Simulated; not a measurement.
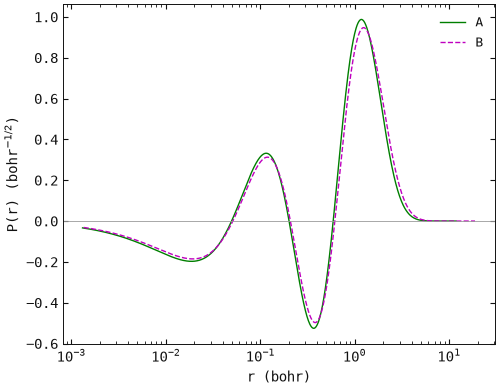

Two nuclei with the same 37 electrons, [Kr] 5s1 (high spin), were computed: Rb; Sr⁺. The calculation used the in-house radial solver at this level: scalar-relativistic Kohn-Sham, LB94 model potential, spin-polarised, spherical densities, finite nucleus.

The plot shows P(r) = r R(r) of the 4s up orbital in both runs (large components where relativistic).

Assign A and B.

Answer. A is Sr⁺ (⟨r⟩ = 1.34 bohr, eigenvalue −53.2 eV); B is Rb (⟨r⟩ = 1.44 bohr, eigenvalue −37.0 eV). The larger nuclear charge pulls the orbital in.

Timing: of two timed runs behind this, the shorter took 4.3 s of wall time and the longer 11 s, on one thread (processor not recorded).
